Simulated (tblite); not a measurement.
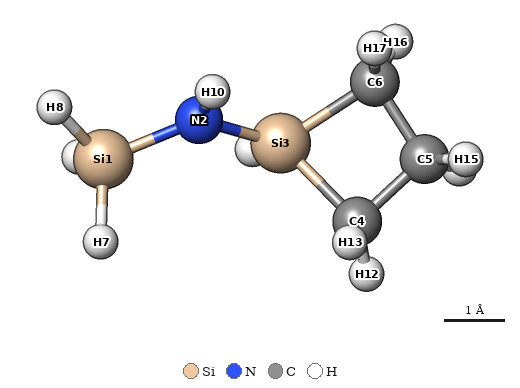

*The structure as given in the input (ball-and-stick view, seen at a tilt; atoms are numbered from 1 in the order of the input).*

## Relaxed scan, with input and output: C$_{3}$H$_{11}$NSi$_{2}$

C$_{3}$H$_{11}$NSi$_{2}$, computed with GFN2-xTB relaxed scan under a harmonic restraint, gas phase (tblite 0.8.0).

### Input file
```
{"job": {"xc": "GFN2-xTB", "basis": "xTB", "coordinate": [["t", [3, 4, 5, 2], 1.0]], "kind": "drive"}, "charge": 0, "multiplicity": 1}
Si     2.799385     1.239139    -0.304141
N      1.190439     0.982259     0.285679
Si     0.223094    -0.446591     0.177627
C     -1.025243    -0.696927    -1.250767
C     -2.168107    -0.871142    -0.230838
C     -1.471733    -0.371555     1.049103
H      2.834339     1.338109    -1.767951
H      3.243416     2.496130     0.299112
H      3.592944     0.095953     0.136313
H      0.675955     1.824377     0.489543
H      1.087430    -1.587292     0.475846
H     -0.902384    -1.546833    -1.917580
H     -1.175191     0.183313    -1.874359
H     -2.437823    -1.921858    -0.133898
H     -3.069671    -0.313900    -0.484346
H     -1.635787    -1.010524     1.912364
H     -1.797279     0.630477     1.322729
```

The first line tells a small driver script what to run in tblite; the rest is the geometry in Å.

Run as:
```bash
OMP_NUM_THREADS=1 python <driver script> task.json out
```

### Output
```
point  coordinate     E/eV
  0     -6.800     -501.44805
  1     -0.100     -501.44232
  2      6.500     -501.43672
  3     13.000     -501.42872
```

### Results in brief

- outcome: converged
- hardware: 1 CPU thread, shared host
- wall time: 1.2 s
- peak memory: 0.19 GiB

Hardware used: one thread of Intel Xeon Platinum 8488C. The machine was shared with other jobs.
